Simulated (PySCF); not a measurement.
# Run report: C₇H₈, NMR shielding calculation

C₇H₈, computed with GIAO PBE0/pcSseg-1 NMR shielding, non-relativistic, gas phase (PySCF 2.14.0).

The geometry comes from this level: GFN2-xTB. Figures and captions count atoms from 1; the log counts them from 0 in places.

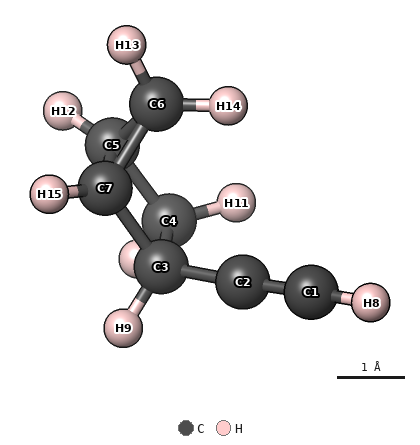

Figure 1. The structure (ball-and-stick view, seen at a tilt; atoms are numbered from 1 in the order of the input). Bond lengths as drawn: C–C 1.20 to 1.55 Å and C–H 1.05 to 1.09 Å.

### The input
```
{"job": {"kind": "nmr", "xc": "PBE0", "basis": "pcSseg-1"}, "charge": 0, "multiplicity": 1}
C      2.653083    -0.941807     0.509840
C      1.513292    -0.731342     0.810522
C      0.131099    -0.463258     1.125949
C     -0.930234    -0.991010     0.121660
C     -1.391259     0.440818    -0.113268
C     -0.239182     1.251719    -0.616365
C     -0.356175     0.963458     0.847749
H      3.656620    -1.130167     0.269276
H     -0.078104    -0.782314     2.149723
H     -1.679120    -1.623384     0.593413
H     -0.529306    -1.498837    -0.755498
H     -2.418431     0.737723    -0.247858
H     -0.457572     2.264051    -0.922857
H      0.542447     0.774784    -1.189874
H     -0.421570     1.737555     1.594673
```

The first line tells a small driver script what to run in PySCF; the rest is the geometry in Å.

Run on 1 CPU thread, shared host.

Run as:
```bash
OMP_NUM_THREADS=1 python <driver script> task.json out
```

### The program's output
```
coarse grid: 12568 points
cycle   1  E = -270.9709286290  dE =  1.229e+00  |g| = 3.979e-01  |ddm| = 3.670e+00
cycle   2  E = -270.9759677065  dE = -5.039e-03  |g| = 3.878e-01  |ddm| = 9.402e-01
cycle   3  E = -271.0142609062  dE = -3.829e-02  |g| = 4.719e-02  |ddm| = 4.465e-01
cycle   4  E = -271.0146738864  dE = -4.130e-04  |g| = 1.834e-02  |ddm| = 6.781e-02
cycle   5  E = -271.0147530217  dE = -7.914e-05  |g| = 5.583e-03  |ddm| = 2.424e-02
cycle   6  E = -271.0147586603  dE = -5.639e-06  |g| = 3.361e-03  |ddm| = 6.972e-03
cycle   7  E = -271.0147614075  dE = -2.747e-06  |g| = 4.938e-04  |ddm| = 2.819e-03
final grid: 121432 points
cycle   8  E = -271.0604428527  dE = -4.175e-05  |g| = 7.802e-03  |ddm| = 5.359e-02
cycle   9  E = -271.0604319880  dE =  1.086e-05  |g| = 1.034e-02  |ddm| = 1.846e-02
cycle  10  E = -271.0604578180  dE = -2.583e-05  |g| = 2.131e-03  |ddm| = 1.082e-02
cycle  11  E = -271.0604588887  dE = -1.071e-06  |g| = 4.475e-04  |ddm| = 1.711e-03
cycle  12  E = -271.0604589355  dE = -4.681e-08  |g| = 1.128e-04  |ddm| = 4.564e-04
cycle  13  E = -271.0604589386  dE = -3.055e-09  |g| = 2.694e-05  |ddm| = 1.423e-04
cycle  14  E = -271.0604589388  dE = -1.666e-10  |g| = 7.160e-06  |ddm| = 3.663e-05
```

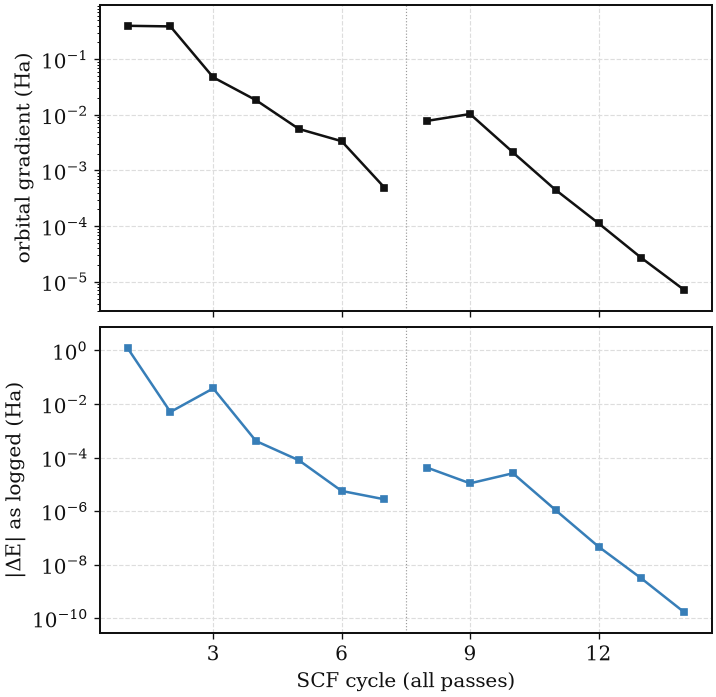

Figure 2. Convergence of the self-consistent field: orbital gradient and size of the energy change against the SCF cycle. The dotted line marks the change from a coarse to the final integration grid. The first 7 cycles use a coarse grid, the final grid takes over at cycle 8, and the field converges after 14 cycles in all.

```
converged SCF energy = -271.0604589388

GIAO shielding tensors (ppm)
atom      isotropic    diamagn.    paramagn.     s11        s22        s33       span
  0 C      109.741     257.281    -147.540     39.464     45.470    244.288    204.824
  1 C       96.075     259.192    -163.117     -6.655     -3.058    297.939    304.595
  2 C      161.685     246.961     -85.276    149.410    159.736    175.909     26.498
  3 C      153.166     246.186     -93.019    137.621    151.549    170.329     32.708
  4 C      173.200     251.954     -78.753    146.420    156.930    216.250     69.831
  5 C      173.228     248.955     -75.727    147.842    157.827    214.015     66.174
  6 C      167.135     250.307     -83.172    135.757    148.294    217.354     81.598
  7 H       30.140      33.819      -3.679     24.854     25.260     40.307     15.453
  8 H       28.710      28.328       0.382     23.555     28.215     34.360     10.805
  9 H       29.265      29.634      -0.369     25.865     26.698     35.233      9.368
 10 H       30.276      28.589       1.687     26.683     27.480     36.665      9.982
 11 H       30.232      31.610      -1.378     24.026     26.732     39.939     15.914
 12 H       31.083      29.744       1.339     25.334     26.847     41.068     15.734
 13 H       30.769      29.568       1.201     24.667     29.424     38.216     13.549
 14 H       29.956      31.552      -1.596     24.076     26.477     39.315     15.239
```

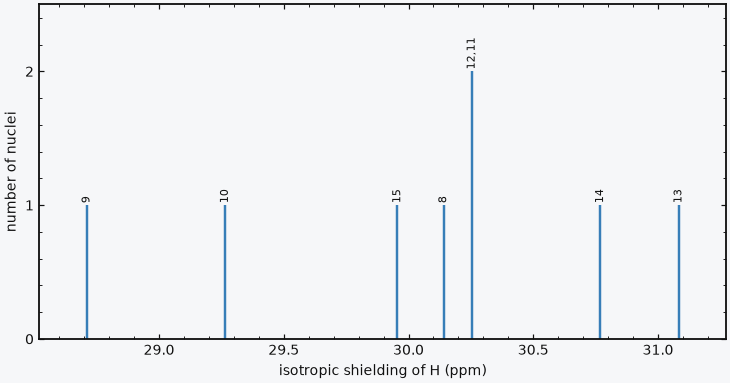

Figure 3. Isotropic shieldings of the hydrogen nuclei in this fixed geometry, labelled by atom number; shielding grows to the right, so chemical shift grows to the left. The least shielded is H9 (28.7 ppm), the most shielded H13 (31.1 ppm).

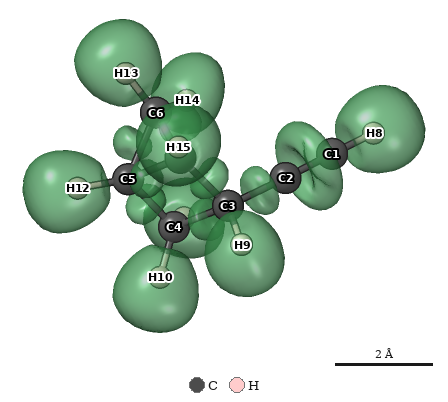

Figure 4. Isosurface of the ELF at 0.8 (green), seen at a tilt. Core shells and regions of very low density are left out. Profiles from the grid: C–C (1.20 Å): the ELF peaks at about 0.85 between the atoms; a double or triple bond.

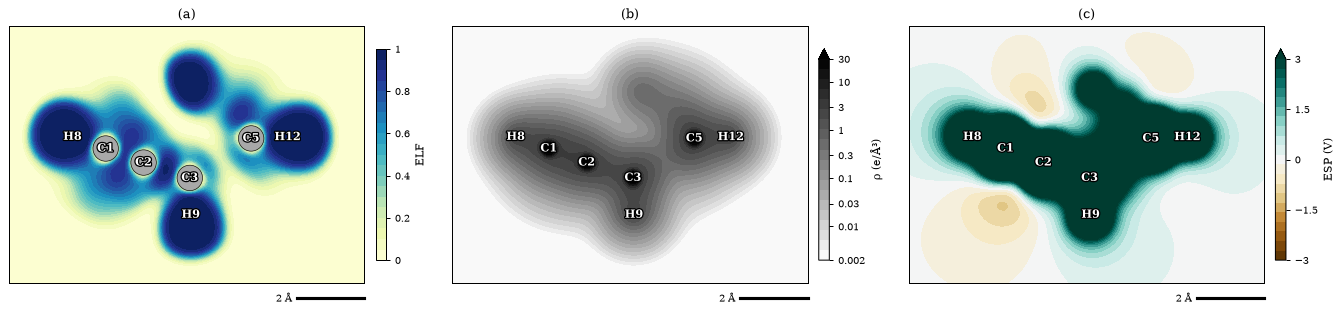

Figure 5. (a) electron localisation function; (b) electron density; (c) electrostatic potential on the plane of atoms C2, C3 and H9. Grey discs, where drawn, cover atomic cores. Atoms in the plane: C and H.

### Results in brief

```tsv
quantity	value
outcome	converged
total energy	−271.060459 hartree
HOMO	−7.56 eV
LUMO	1.15 eV
dipole moment	0.93 D
isotropic shielding, C	96.1 to 173.2 ppm
isotropic shielding, H	28.7 to 31.1 ppm
wall time	22 s
peak memory	0.73 GiB
```

Hardware used: one thread of Intel Xeon Platinum 8488C. The machine was shared with other jobs.
